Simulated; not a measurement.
**Rock-salt BaO, displaced supercell: how far the k-mesh must go**

Aim: find how far the k-mesh can be loosened while the forces stay near those of the strictest setting.

Calculated with an electronic-structure code; Kohn-Sham DFT, PBEsol, PAW, plane waves.

### 1. The starting structure

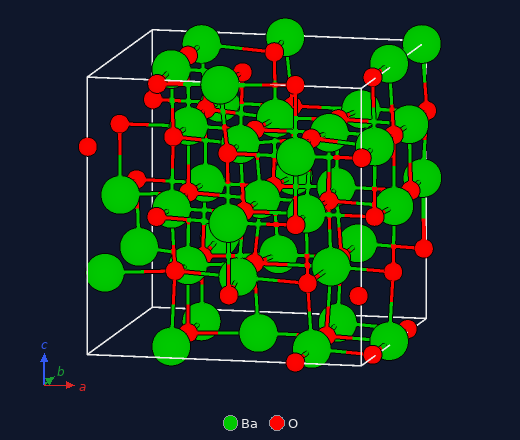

Start, viewed slightly off an axis; barium green, oxygen red. Bonds to atoms that aren't drawn are left out. Some periodic images of atoms are drawn too.

The cell holds 64 atoms: 32 Ba and 32 O. Cell: a = 11.078 Å, b = 11.078 Å, c = 11.078 Å, α = 90.0°, β = 90.0°, γ = 90.0°. Rock-salt BaO (a = 5.539 A), 2 x 2 x 2 conventional cells; every coordinate displaced by a Gaussian of 0.09 A.

### 2. The script

ASE makes the structure inside the script; the seeds are typed, so the same atoms come back each time. Occupations are fixed because a gap is expected. No cutoff is typed, so the potentials' recommended one is used (420 eV). The densest mesh is the reference.

test_settings.py

```python
import time
import warnings
import numpy as np
from ase.build import bulk
import dft as az

warnings.simplefilter("ignore", az.DeckWarning)
u = bulk('BaO', 'rocksalt', a=5.539, cubic=True)
atoms = u.repeat([2, 2, 2])
atoms.rattle(0.09, seed=70150)
atoms.wrap()
print("formula", atoms.get_chemical_formula(mode="reduce") if len(atoms) < 20 else atoms.get_chemical_formula())
print("cell (A, deg)", np.round(atoms.cell.cellpar(), 3))

base = (
    az.Crystal.from_ase(atoms)
    .calculation()
    .functional("pbesol")
    .occupations("fixed")
    .forces()
    .band_table()
    .stress()
)

def gap_of(report):
    e = np.concatenate(report["eigenvalues_ev"]); f = np.concatenate(report["occupations"])
    f = f / f.max()  # a half-filled level counts on both sides, so the gap is then zero
    return e[f > 0.3].max(), e[f < 0.7].min()

rows = []
for mesh in [[1, 1, 1], [2, 2, 2], [3, 3, 3]]:
    start = time.time()
    try:
        r = base.kpoints(*mesh).run(threads=4).report
    except az.DftError as error:
        print(mesh, 'failed:', str(error)[:110])
        continue
    homo, lumo = gap_of(r)
    rows.append((mesh, r['free_energy_ev'] / len(atoms), np.array(r['forces_ev_ang']), max(lumo - homo, 0), np.trace(r['stress_gpa']) / 3, r['n_iterations'], time.time() - start))
    print(mesh, f"F = {r['free_energy_ev']:.4f} eV, {r['n_iterations']} iterations, {time.time() - start:.0f} s", flush=True)

ref = rows[-1]
scale = np.sqrt(np.mean(ref[2] ** 2))
print(f"r.m.s. force of the reference: {scale:.3f} eV/A")
print("      k-mesh  dE (meV/atom)  dF rms (meV/A)  dF (%)  gap (eV)  P (GPa)  iter  time (s)")
for name, e, f, gap, p, n, t in rows:
    df = np.sqrt(np.mean((f - ref[2]) ** 2))
    print(f"{str(name):>12s} {1000 * (e - ref[1]):14.2f} {1000 * df:15.2f} {100 * df / scale:7.2f} {gap:9.3f} {p:8.2f} {n:5d} {t:9.1f}")
```

The run is started by

```sh
> python test_settings.py
```

The log of the run:

```text
formula Ba32O32
cell (A, deg) [11.078 11.078 11.078 90.    90.    90.   ]
[1, 1, 1] F = -205627.1287 eV, 10 iterations, 16 s
RunWarning: concurrent solve slots capped 4 → 2: at 4 slots the entry's largest phase would hold 9.33 GiB against the 7.20 GiB of host memory that it is priced against; at 2 slots it would hold 6.08 GiB (results are unchanged, but for whatever memory decides [...]
[2, 2, 2] F = -205631.1236 eV, 10 iterations, 115 s
RunWarning: concurrent solve slots capped 4 → 1: at 4 slots the entry's largest phase would hold 10.11 GiB against the 7.20 GiB of host memory that it is priced against; at 1 slot it would hold 5.81 GiB (results are unchanged, but for whatever memory decides [...]
[3, 3, 3] F = -205631.1489 eV, 10 iterations, 404 s
r.m.s. force of the reference: 0.518 eV/A
      k-mesh  dE (meV/atom)  dF rms (meV/A)  dF (%)  gap (eV)  P (GPa)  iter  time (s)
   [1, 1, 1]          62.81           76.96   14.87     1.493    -0.07    10      16.2
   [2, 2, 2]           0.39            1.35    0.26     1.595    -0.95    10     115.0
   [3, 3, 3]           0.00            0.00    0.00     1.597    -0.95    10     403.8
```

Elapsed: 8.9 min, on 4 threads of Arm Neoverse V1, shared host; peak memory 5.5 GiB; 35 min of CPU time.

### 3. What the run shows

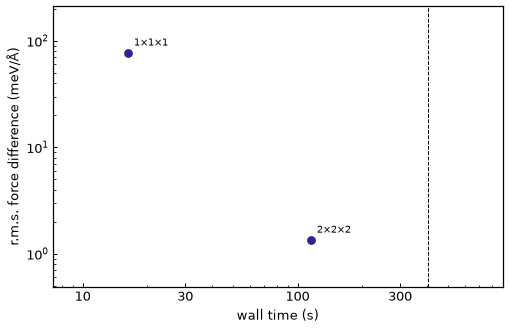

Force difference against time; the dashed line is the time of the reference run (3×3×3).

### 4. What came out

| Property | Result |
| --- | --- |
| reference run | 3×3×3, 6.7 min |
| r.m.s. force component of the reference | 0.518 eV/Å |
| largest r.m.s. force difference | 77.0 meV/Å (1×1×1) |
| smallest r.m.s. force difference | 1.35 meV/Å (2×2×2) |
| energy differences | 0.395 to 62.8 meV/atom |
| gap on the mesh | 1.49 eV (1×1×1) to 1.60 eV (3×3×3) |
| pressure | -0.95 GPa (3×3×3) to -0.07 GPa (1×1×1) |

The cheapest setting whose forces lie within 1 % of the reference is 2×2×2, at 0.28 times the reference's time. Local and semilocal functionals put gaps too low. Random displacements of 0.09 Å can narrow the gap against that of the ideal crystal. The library's default PAW files were made with PBE.

[Logs are printed without paths, hosts, clocks, repeated set-up lines and the standing remarks that a program may print on its own settings, such as how far it seeks lower states.]

[Hosts, paths, dates, database ids (printed as entryN), source tags and the programs' standing remarks are cut or masked in the printed files.]

[Scripts of this kind were picked in part by their result: those with far moves, changed bonds, near-zero gaps or large misses at database cells are mostly left out.]
